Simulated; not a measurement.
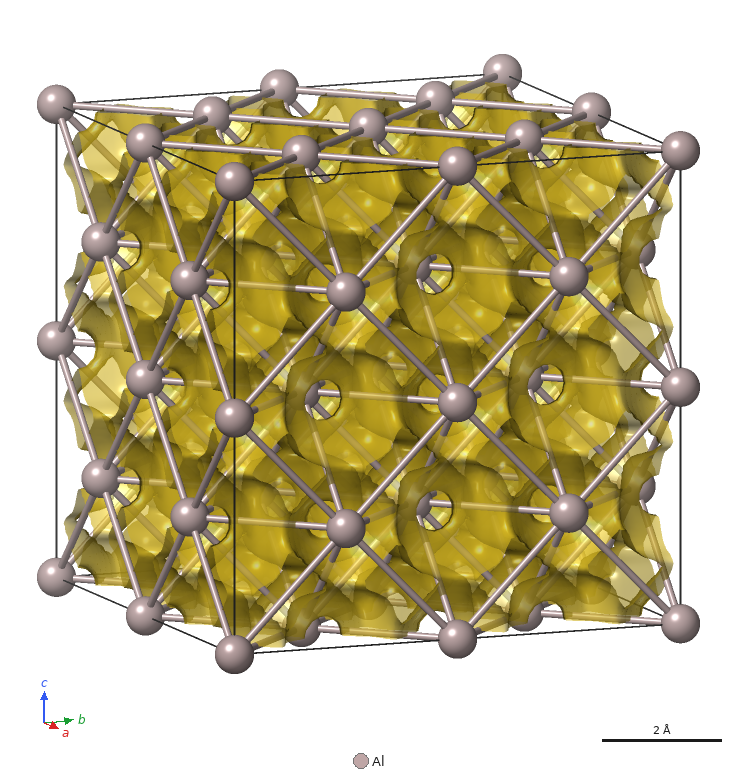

Figure. Al. Isosurface of the electron localisation function at 0.55 (yellow), seen slightly off an axis. Core shells and regions of very low density are left out. Sticks mark near contacts.

Space group Fm-3m; a generated structure, not necessarily the stable one.

The calculation used DFT PBE, scalar-relativistic, plane waves, PAW.

Core electrons are frozen (PAW), and the valence fields are smoothed inside the atomic spheres.

```
Al
1.0
     8.10000    0.00000    0.00000
     0.00000    8.10000    0.00000
     0.00000    0.00000    8.10000
Al
32
Direct
  0.50000 0.00000 0.00000
  0.75000 0.25000 0.00000
  0.75000 0.00000 0.25000
  0.00000 0.00000 0.00000
  0.25000 0.25000 0.00000
  0.50000 0.50000 0.00000
  0.75000 0.75000 0.00000
  0.25000 0.00000 0.25000
  0.50000 0.25000 0.25000
  0.75000 0.50000 0.25000
  0.50000 0.00000 0.50000
  0.75000 0.25000 0.50000
  0.75000 0.00000 0.75000
  0.00000 0.50000 0.00000
  0.25000 0.75000 0.00000
  0.00000 0.25000 0.25000
  0.25000 0.50000 0.25000
  0.50000 0.75000 0.25000
  0.00000 0.00000 0.50000
  0.25000 0.25000 0.50000
  0.50000 0.50000 0.50000
  0.75000 0.75000 0.50000
  0.25000 0.00000 0.75000
  0.50000 0.25000 0.75000
  0.75000 0.50000 0.75000
  0.00000 0.75000 0.25000
  0.00000 0.50000 0.50000
  0.25000 0.75000 0.50000
  0.00000 0.25000 0.75000
  0.25000 0.50000 0.75000
  0.50000 0.75000 0.75000
  0.00000 0.75000 0.75000
```

> Describe the localisation domains.

The ELF exceeds this value in one network that runs through the whole crystal, counted in one cell of 32 atoms. Any copies at cell faces, edges or corners count once. There are no localised bonds or lone pairs at this value.

Values along the shortest contacts:
Al–Al (2.86 Å): the ELF peaks at about 0.65 between the atoms.

Time and hardware: the PBE single point behind this (32 atoms in its input) took 23 s of wall time on 8 threads of Arm Neoverse V1, with a peak memory of 2.7 GiB. Command: `dft run input.yaml --threads 8 --pin off --max-ram 20480MiB --backend cpu --events-out ev --progress --plain --runs-dir out`. The host was shared, so the time is rough. The program was a development build.
